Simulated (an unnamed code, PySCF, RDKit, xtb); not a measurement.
# C2H9BOSi: which of the isomers drawn lies lowest?, part 2 of 2

A sample of isomers of C2H9BOSi is drawn. Aim: find which of them has the lowest free energy at 298.15 K, then its properties. The sample is small against all isomers, and the most stable one of this formula need not be in it.

xtb, the unnamed code and PySCF; isolated molecules. Earlier steps stand in the parts before.

## Step 11: c506a at CCSD(T)/def2-SVP

input.yaml

```yaml
crystal:
  periodic: [false, false, false]
  atoms:
    - {symbol: C, position_ang: [0.240110, 0.151881, 0.885641]}
    - {symbol: C, position_ang: [0.642863, -1.298256, 1.193965]}
    - {symbol: B, position_ang: [2.944138, 1.229907, -1.956414]}
    - {symbol: O, position_ang: [1.995433, 0.446436, -1.409065]}
    - {symbol: Si, position_ang: [0.388940, 0.659757, -0.916742]}
    - {symbol: H, position_ang: [2.711853, 2.396916, -2.203351]}
    - {symbol: H, position_ang: [4.026638, 0.741219, -2.189504]}
    - {symbol: H, position_ang: [-0.440850, -0.213467, -1.793326]}
    - {symbol: H, position_ang: [0.002315, 2.088705, -1.108952]}
    - {symbol: H, position_ang: [-0.809777, 0.335391, 1.182208]}
    - {symbol: H, position_ang: [0.844331, 0.857663, 1.484011]}
    - {symbol: H, position_ang: [0.021740, -2.018705, 0.636555]}
    - {symbol: H, position_ang: [0.531236, -1.528284, 2.265959]}
    - {symbol: H, position_ang: [1.692442, -1.490090, 0.920326]}
basis:
  gaussian: {orbitals: def2-SVP}
correlation: {method: ccsd_t, frozen_orbitals: {Si: 5, O: 1, H: 0, B: 1, C: 1}}
```

The run is started by

```bash
$ dft run input.yaml --threads 2 --pin off --max-ram 4350MiB --events-out events.jsonl --progress --plain --runs-dir runs
```

Output, cut to the lines that bear on the results:

```text
Warning: RAYON_NUM_THREADS=2 ignored (pool sized by the plan → 2); use --threads N
Functional definition: HF
  name "HF"
[...]
1196 factors; integrals over basis functions are off by at most 1.5e-3 eV
[...]
mean field -12770.68669369 eV, -469.3140797107 hartree, gradient 4.5e-6 eV, S^2 0.000000; 0 other end points of the search recorded, 0 dependent functions left out
9 core orbitals not correlated: weight in the atoms' cores, before any rotation towards them, 1.000 or more for the frozen orbitals, at most 0.000 for the correlated occupied ones
reference -12770.68669369 eV, -469.3140797107 hartree; 15, 15 occupied and 95, 95 virtual orbitals, 1196 factors
second order -17.87831740 eV of doubles, -0.00000000 eV of singles
cycle   1  -18.96837388 eV  change    -1.1e0 eV  update   1.0e-1
[...]
cycle   9  -19.62967396 eV  change   -3.5e-6 eV  update   1.3e-5
perturbative correction -0.51844308 eV, -0.0190524317 hartree
Total energy: -12790.83481073 eV, -470.0545093550 hartree
```

Wall time 12 s (2 threads of Intel Xeon at 2.70GHz, shared host); peak memory 0.67 GiB.

## Step 12: The ranking

Energies in kcal/mol from c817b; G adds the thermal terms to the CCSD(T)/def2-SVP + MP2/def2-TZVPP - MP2/def2-SVP energy. The columns left of the relaxed level are at the tight-binding geometries.

```csv
label,SMILES,spin,r2SCAN-D4/def2-SVP,B3LYP/def2-SVP,HF/def2-SVP,MP2/def2-SVP,CCSD(T)/def2-SVP + MP2/def2-TZVPP - MP2/def2-SVP,G,share at equilibrium,T1
c817b,CB(C)O[SiH3],singlet,0.0,0.0,0.0,0.0,0.0,0.0,100.0 %,0.011
c506a,BO[SiH2]CC,singlet,17.2,15.3,15.0,14.2,14.1,15.5,< 0.1 %,0.012
c506at,BO[SiH2]CC,triplet,130.5,110.9,110.2,115.1,115.4,113.9,< 0.1 %,0.015
```

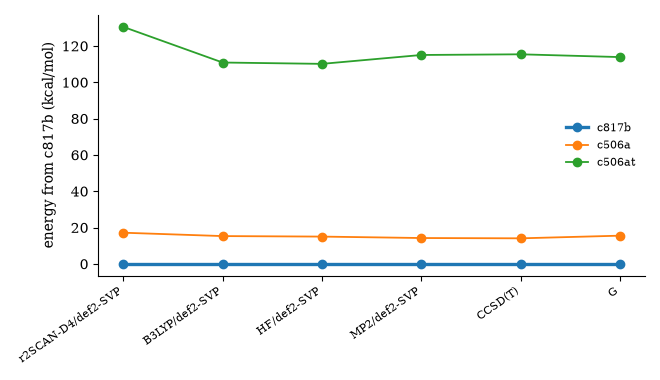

The finalists at each level, measured from c817b.

Lowest found: c817b, `CB(C)O[SiH3]`, a singlet. Bond lengths: C1–B3 1.580 Å, C2–B3 1.584 Å, B3–O4 1.368 Å, O4–Si5 1.670 Å, C1–H6 1.101 Å, C1–H7 1.103 Å, C1–H8 1.108 Å, C2–H9 1.101 Å, C2–H10 1.107 Å, C2–H11 1.103 Å, Si5–H12 1.488 Å, Si5–H13 1.488 Å, Si5–H14 1.492 Å. Some angles: C1–B3–C2 121.3°, C1–B3–O4 117.3°, C2–B3–O4 121.4°, B3–O4–Si5 143.5°, B3–C1–H6 113.0°, B3–C1–H7 113.0°, B3–C1–H8 108.0°, B3–C2–H9 115.0°, B3–C2–H10 108.1°, B3–C2–H11 111.7°.

```xyz
14

C     1.5985   -1.8067    0.9041
C     2.6844    0.3613    2.2185
B     1.6656   -0.2506    1.1710
O     0.8076    0.5450    0.4616
Si    0.3150    2.1249    0.2410
H     1.1623   -2.0566   -0.0755
H     2.5769   -2.3043    1.0077
H     0.9440   -2.2591    1.6749
H     2.4520    1.3851    2.5505
H     3.6864    0.3893    1.7481
H     2.7928   -0.2833    3.1068
H    -1.1657    2.1697    0.3792
H     0.7045    2.5504   -1.1310
H     0.9317    3.0479    1.2383
```

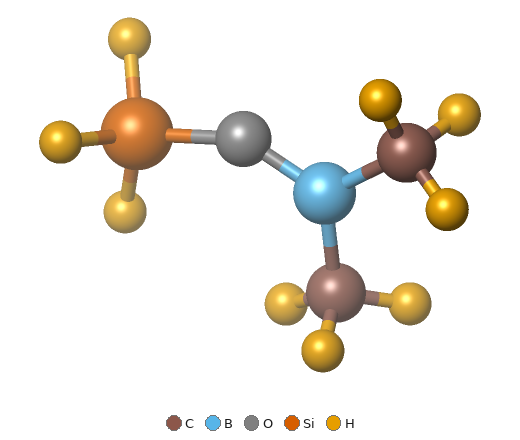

The lowest structure found, seen from a chosen angle (carbon brown, boron blue, oxygen grey, silicon orange, hydrogen amber).

## Step 13: Density, orbitals and dipole (PBE0/def2-SVPD)

input.yaml

```yaml
crystal:
  periodic: [false, false, false]
  atoms:
    - {symbol: C, position_ang: [1.598501, -1.806734, 0.904121]}
    - {symbol: C, position_ang: [2.684427, 0.361333, 2.218517]}
    - {symbol: B, position_ang: [1.665599, -0.250574, 1.170978]}
    - {symbol: O, position_ang: [0.807593, 0.545010, 0.461593]}
    - {symbol: Si, position_ang: [0.314981, 2.124878, 0.240978]}
    - {symbol: H, position_ang: [1.162287, -2.056575, -0.075522]}
    - {symbol: H, position_ang: [2.576936, -2.304293, 1.007651]}
    - {symbol: H, position_ang: [0.944036, -2.259095, 1.674912]}
    - {symbol: H, position_ang: [2.451953, 1.385145, 2.550529]}
    - {symbol: H, position_ang: [3.686412, 0.389275, 1.748089]}
    - {symbol: H, position_ang: [2.792809, -0.283342, 3.106828]}
    - {symbol: H, position_ang: [-1.165674, 2.169723, 0.379152]}
    - {symbol: H, position_ang: [0.704457, 2.550386, -1.130975]}
    - {symbol: H, position_ang: [0.931656, 3.047899, 1.238324]}
basis:
  gaussian: {orbitals: def2-SVPD}
hamiltonian: {xc: pbe0}
output: {forces: true, orbitals: {seedname: orbitals}}
```

The run is started by

```bash
$ dft run input.yaml --threads 2 --pin off --max-ram 4350MiB --events-out events.jsonl --progress --plain --runs-dir runs
```

Output, cut to the lines that bear on the results:

```text
Warning: RAYON_NUM_THREADS=2 ignored (pool sized by the plan → 2); use --threads N
Functional definition: PBE0
  name "PBE0"
[...]
1503 factors; their error is unknown
[...]
mean field -12809.28978367 eV, -470.7327171015 hartree, gradient 1.9e-5 eV, S^2 0.000000; 0 other end points of the search recorded, 0 dependent functions left out
[...]
reference -12809.28982752 eV, -470.7327187129 hartree; 24, 24 occupied and 155, 155 virtual orbitals, 1503 factors
Total energy: -12809.28982752 eV, -470.7327187129 hartree
Atom 0 at     1.598501    -1.806734     0.904121 Å, force    -0.026815     0.002742     0.019225 eV/Å
Atom 1 at     2.684427     0.361333     2.218517 Å, force    -0.003445    -0.007448    -0.050965 eV/Å
Atom 2 at     1.665599    -0.250574     1.170978 Å, force     0.015288     0.056701     0.022618 eV/Å
Atom 3 at     0.807593     0.545010     0.461593 Å, force     0.041520    -0.163178     0.013650 eV/Å
Atom 4 at     0.314981     2.124878     0.240978 Å, force     0.033522     0.074271     0.051149 eV/Å
Atom 5 at     1.162287    -2.056575    -0.075522 Å, force     0.033771     0.030883     0.071279 eV/Å
Atom 6 at     2.576936    -2.304293     1.007651 Å, force    -0.066240     0.051035    -0.004551 eV/Å
Atom 7 at     0.944036    -2.259095     1.674912 Å, force     0.062363     0.048892    -0.061448 eV/Å
Atom 8 at     2.451953     1.385145     2.550529 Å, force    -0.002723    -0.064307    -0.030198 eV/Å
Atom 9 at     3.686412     0.389275     1.748089 Å, force    -0.086575    -0.011226     0.035864 eV/Å
Atom 10 at     2.792809    -0.283342     3.106828 Å, force    -0.013752     0.036002    -0.064191 eV/Å
Atom 11 at    -1.165674     2.169723     0.379152 Å, force    -0.026756    -0.029485     0.004776 eV/Å
Atom 12 at     0.704457     2.550386    -1.130975 Å, force     0.017511    -0.017384    -0.029313 eV/Å
Atom 13 at     0.931656     3.047899     1.238324 Å, force     0.022332    -0.007497     0.022105 eV/Å
Dipole moment:     0.047620     0.087395     0.063138 e Å
```

Wall time 6.3 s (2 threads of Intel Xeon at 2.70GHz, shared host).

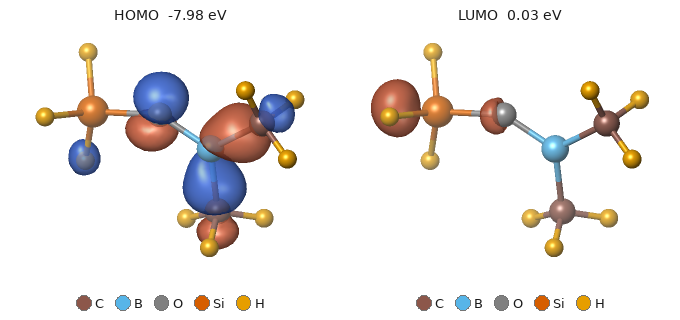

Frontier orbitals of this run, surfaces at ±0.2 Å^-3/2.

## Step 14: Electronic excitations (TD-PBE0/def2-SVPD)

An in-house driver calls PySCF's response routines at TD-PBE0/def2-SVPD; it has no typed input.

Output:

```text
coarse grid: 11552 points
cycle   1  E = -470.5579954059  dE =  1.432e-01  |g| = 7.141e-01  |ddm| = 4.984e+00
cycle   2  E = -470.3940782947  dE =  1.639e-01  |g| = 1.150e+00  |ddm| = 2.197e+00
cycle   3  E = -470.6623928940  dE = -2.683e-01  |g| = 1.390e-01  |ddm| = 1.400e+00
cycle   4  E = -470.6665344510  dE = -4.142e-03  |g| = 3.234e-02  |ddm| = 1.849e-01
cycle   5  E = -470.6668014346  dE = -2.670e-04  |g| = 4.372e-03  |ddm| = 5.470e-02
cycle   6  E = -470.6668072675  dE = -5.833e-06  |g| = 1.075e-03  |ddm| = 9.771e-03
final grid: 105112 points
cycle   7  E = -470.7327847503  dE = -1.988e-05  |g| = 8.489e-03  |ddm| = 8.362e-02
cycle   8  E = -470.7327686278  dE =  1.612e-05  |g| = 1.240e-02  |ddm| = 2.167e-02
cycle   9  E = -470.7328007599  dE = -3.213e-05  |g| = 1.430e-03  |ddm| = 1.222e-02
cycle  10  E = -470.7328012150  dE = -4.551e-07  |g| = 6.566e-05  |ddm| = 1.735e-03
cycle  11  E = -470.7328012160  dE = -1.010e-09  |g| = 2.685e-05  |ddm| = 1.929e-04
cycle  12  E = -470.7328012162  dE = -2.209e-10  |g| = 2.888e-06  |ddm| = 5.655e-05
converged SCF energy = -470.7328012162

Static polarisability (au): isotropic 70.477, principal 60.104 70.028 81.298

Singlet excitations
state   eV       nm        f      main configurations
  1   6.4874    191.1   0.00032   H->L+1 0.98
  2   6.8156    181.9   0.02748   H->L 0.97
  3   7.6067    163.0   0.00803   H->L+2 0.91
  4   7.7616    159.7   0.00468   H-1->L 0.91
  5   8.0659    153.7   0.04094   H->L+3 0.82, H-2->L 0.09
  6   8.1275    152.5   0.00471   H->L+4 0.94
  7   8.3582    148.3   0.05370   H->L+5 0.73, H-2->L 0.14, H-1->L+1 0.09
  8   8.3872    147.8   0.04508   H-2->L 0.59, H-1->L+1 0.13, H->L+3 0.10

Triplet excitations (Tamm-Dancoff, eV): 6.0238 6.6066 7.3437
```

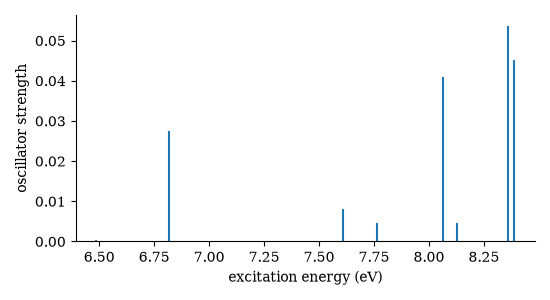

Vertical excitations as sticks.

The roots found:

```csv
excited state,energy (eV),strength
1,6.487,0.0003
2,6.816,0.0275
3,7.607,0.0080
4,7.762,0.0047
5,8.066,0.0409
6,8.127,0.0047
7,8.358,0.0537
8,8.387,0.0451
```

## Step 15: NMR shieldings (GIAO PBE0/pcSseg-1)

An in-house driver calls PySCF's response routines at GIAO PBE0/pcSseg-1; it has no typed input.

Output:

```text
coarse grid: 11552 points
cycle   1  E = -470.7651548516  dE =  1.778e-01  |g| = 7.511e-01  |ddm| = 3.084e+00
cycle   2  E = -470.6011194139  dE =  1.640e-01  |g| = 1.188e+00  |ddm| = 1.485e+00
cycle   3  E = -470.8739870738  dE = -2.729e-01  |g| = 1.466e-01  |ddm| = 1.041e+00
cycle   4  E = -470.8783692511  dE = -4.382e-03  |g| = 3.230e-02  |ddm| = 1.184e-01
cycle   5  E = -470.8786284463  dE = -2.592e-04  |g| = 4.204e-03  |ddm| = 2.763e-02
cycle   6  E = -470.8786327961  dE = -4.350e-06  |g| = 1.100e-03  |ddm| = 5.684e-03
final grid: 105112 points
cycle   7  E = -470.9148195278  dE = -1.797e-05  |g| = 9.343e-03  |ddm| = 1.693e-02
cycle   8  E = -470.9148003117  dE =  1.922e-05  |g| = 1.382e-02  |ddm| = 1.441e-02
cycle   9  E = -470.9148374155  dE = -3.710e-05  |g| = 1.503e-03  |ddm| = 8.907e-03
cycle  10  E = -470.9148378920  dE = -4.765e-07  |g| = 8.781e-05  |ddm| = 1.215e-03
cycle  11  E = -470.9148378936  dE = -1.517e-09  |g| = 2.986e-05  |ddm| = 1.146e-04
cycle  12  E = -470.9148378937  dE = -1.910e-10  |g| = 3.682e-06  |ddm| = 3.625e-05
converged SCF energy = -470.9148378937

GIAO shielding tensors (ppm)
atom      isotropic    diamagn.    paramagn.     s11        s22        s33       span
  0 C      174.689     254.606     -79.917    161.476    169.707    192.884     31.408
  1 C      178.757     252.630     -73.873    161.792    181.585    192.895     31.103
  2 B       44.732     188.042    -143.310    -11.681     51.951     93.927    105.608
  3 O      172.270     400.158    -227.888     18.177    145.982    352.653    334.476
  4 Si     392.974     879.143    -486.169    351.535    362.471    464.916    113.381
  5 H       30.811      33.181      -2.370     26.723     29.237     36.471      9.748
  6 H       30.681      29.384       1.297     27.042     29.640     35.361      8.319
  7 H       30.810      30.968      -0.158     27.921     28.381     36.128      8.207
  8 H       30.744      30.393       0.351     25.975     30.008     36.248     10.273
  9 H       30.981      27.905       3.076     27.639     28.720     36.584      8.946
 10 H       30.659      28.159       2.500     26.941     29.332     35.704      8.763
 11 H       26.286      29.559      -3.274     23.163     24.689     31.006      7.843
 12 H       26.290      29.051      -2.761     23.222     24.639     31.010      7.788
 13 H       25.998      28.905      -2.907     22.611     25.623     29.760      7.149
```

Isotropic shieldings, averaged over atoms that the bond graph makes equivalent (absolute, not shifts):

```csv
atoms,shielding (ppm)
"C1, C2",176.7
B3,44.7
O4,172.3
Si5,393.0
"H6, H7, H8, H9, H10, H11",30.78
"H12, H13, H14",26.19
```

## Step 16: The cation at the same geometry (PBE0/def2-SVPD)

Changes to input.yaml since step 13:

```diff
@@ -19,3 +19,4 @@
   gaussian: {orbitals: def2-SVPD}
+total_charge: 1
+magnetization: {spin_polarized: true, initial_magnetization: 1}
 hamiltonian: {xc: pbe0}
-output: {forces: true, orbitals: {seedname: orbitals}}
```

The run is started by

```bash
$ dft run input.yaml --threads 2 --pin off --max-ram 4350MiB --events-out events.jsonl --progress --plain --runs-dir runs
```

Output:

```text
Warning: RAYON_NUM_THREADS=2 ignored (pool sized by the plan → 2); use --threads N
[... 2 set-up lines as earlier in the session ...]
  parameter a = 0.25
  parameter kappa = 0.804
  parameter beta = 0.06672455060314922
  exchange = (1 - a)*pbe_x(kappa = kappa, mu = beta*pi^2/3) + a*exact_x
  correlation = pbe_c(beta = beta)
1503 factors; their error is unknown
mean field evaluation 1: about -12778.4746 eV, gradient 6.5e1 eV
mean field evaluation 2: about -12697.7162 eV, gradient 1.4e2 eV
mean field evaluation 4: about -12797.0611 eV, gradient 1.8e1 eV
mean field evaluation 8: about -12799.3201 eV, gradient 4.9e-1 eV
mean field evaluation 16: about -12799.3787 eV, gradient 7.4e-3 eV
mean field -12799.37871490 eV, -470.3684920419 hartree, gradient 3.1e-5 eV, S^2 0.755583; 2 other end points of the search recorded, 0 dependent functions left out
reference -12799.37875469 eV, -470.3684935042 hartree; 24, 23 occupied and 155, 156 virtual orbitals, 1503 factors
Total energy: -12799.37875469 eV, -470.3684935042 hartree
```

Wall time 11 s (2 threads of Intel Xeon at 2.70GHz, shared host).

Difference from the parent: 9.91 eV.

## Step 17: The anion at the same geometry (PBE0/def2-SVPD)

Changes to input.yaml since step 16:

```diff
@@ -1 +1,4 @@
+basis:
+  gaussian:
+    orbitals: def2-SVPD
 crystal:
@@ -17,6 +20,9 @@
     - {symbol: H, position_ang: [0.931656, 3.047899, 1.238324]}
-basis:
-  gaussian: {orbitals: def2-SVPD}
-total_charge: 1
-magnetization: {spin_polarized: true, initial_magnetization: 1}
-hamiltonian: {xc: pbe0}
+total_charge: -1
+magnetization:
+  spin_polarized: true
+  initial_magnetization: 1
+hamiltonian:
+  xc: {name: PBE0}
+scf:
+  lower_state_search: off
```

The run is started by

```bash
$ dft run input.yaml --threads 2 --pin off --max-ram 4350MiB --events-out events.jsonl --progress --plain --runs-dir runs
```

Output, cut to the lines that bear on the results:

```text
Warning: RAYON_NUM_THREADS=2 ignored (pool sized by the plan → 2); use --threads N
[... 2 set-up lines as earlier in the session ...]
[...]
1503 factors; their error is unknown
[...]
mean field -12808.16696646 eV, -470.6914543302 hartree, gradient 6.6e-6 eV, S^2 0.750489; 0 other end points of the search recorded, 0 dependent functions left out
reference -12808.16702076 eV, -470.6914563255 hartree; 25, 24 occupied and 154, 155 virtual orbitals, 1503 factors
Total energy: -12808.16702076 eV, -470.6914563255 hartree
Checks for a lower state left out: stability, starts, cluster_reference, orbital_swaps, neighbouring_geometries, increment
```

Run time: 7.5 s. Hardware: 2 threads of Intel Xeon at 2.70GHz, shared host.

Parent less the species with the added electron: -1.12 eV. The extra electron isn't bound at this geometry, so the number measures the basis, not the molecule.

## Step 18: The triplet at the same geometry (PBE0/def2-SVPD)

Changes to input.yaml since step 17:

```diff
@@ -1,4 +1 @@
-basis:
-  gaussian:
-    orbitals: def2-SVPD
 crystal:
@@ -20,9 +17,5 @@
     - {symbol: H, position_ang: [0.931656, 3.047899, 1.238324]}
-total_charge: -1
-magnetization:
-  spin_polarized: true
-  initial_magnetization: 1
-hamiltonian:
-  xc: {name: PBE0}
-scf:
-  lower_state_search: off
+basis:
+  gaussian: {orbitals: def2-SVPD}
+magnetization: {spin_polarized: true, initial_magnetization: 2}
+hamiltonian: {xc: pbe0}
```

The run is started by

```bash
$ dft run input.yaml --threads 2 --pin off --max-ram 4350MiB --events-out events.jsonl --progress --plain --runs-dir runs
```

Output, cut to the lines that bear on the results:

```text
Warning: RAYON_NUM_THREADS=2 ignored (pool sized by the plan → 2); use --threads N
[... 7 set-up lines as earlier in the session ...]
1503 factors; their error is unknown
mean field evaluation 1: about -12785.3383 eV, gradient 5.5e1 eV
mean field evaluation 2: about -12611.7861 eV, gradient 1.7e2 eV
mean field evaluation 4: about -12797.4112 eV, gradient 2.5e1 eV
mean field evaluation 8: about -12803.2282 eV, gradient 3.1e-1 eV
mean field evaluation 16: about -12803.2856 eV, gradient 3.5e-3 eV
mean field evaluation 32: about -12802.6523 eV, gradient 6.0e0 eV
mean field -12803.28564267 eV, -470.5120689894 hartree, gradient 2.7e-5 eV, S^2 2.005113; 3 other end points of the search recorded, 0 dependent functions left out
reference -12803.28568648 eV, -470.5120705995 hartree; 25, 23 occupied and 154, 156 virtual orbitals, 1503 factors
Total energy: -12803.28568648 eV, -470.5120705995 hartree
```

Wall time 15 s (2 threads of Intel Xeon at 2.70GHz, shared host).

It lies 6.00 eV above the singlet.

## Step 19: Summary of results

The summary covers parts 1 to 2.

| quantity | value |
| --- | --- |
| lowest structure found | CB(C)O[SiH3], singlet |
| next finalist | BO[SiH2]CC, singlet, 15.5 kcal/mol higher in G |
| share at equilibrium, among the finalists | 100.0 % |
| funnel | 19 starts, 14 minima at GFN2-xTB, 6 screening runs, 3 relaxed, 3 ranked |
| dipole moment (PBE0/def2-SVPD) | 0.57 D |
| HOMO energy (PBE0/def2-SVPD) | -7.98 eV |
| LUMO energy (PBE0/def2-SVPD) | 0.03 eV |
| HOMO–LUMO gap (PBE0/def2-SVPD) | 8.00 eV |
| lowest excitation (TD-PBE0/def2-SVPD) | 6.49 eV (f = 0.000) |
| strongest of the states computed, same level | 8.36 eV (f = 0.054) |
| lowest triplet excitation, same level, Tamm-Dancoff | 6.02 eV |
| vertical ionisation energy | 9.91 eV |
| vertical electron affinity | -1.12 eV (unbound: the value depends on the basis) |
| vertical triplet less singlet | +6.00 eV |

What this shows: The search ends on `CB(C)O[SiH3]`. Among the finalists first place is clear (15.5 kcal/mol); structures outside the list aren't covered. r2SCAN-D4/def2-SVP, B3LYP/def2-SVP, HF/def2-SVP and MP2/def2-SVP already put its bonding pattern lowest among the structures in one piece. One minimum inside the window was never screened. The search is not exhaustive (a finite list of starts, one conformer a finalist), so a lower isomer can't be ruled out. Only 6 drawn patterns were tried, so whole families of isomers are missing, and the result ranks this sample alone. The lowest isomer need not be the one that is made and kept in a bottle, which depends on barriers.
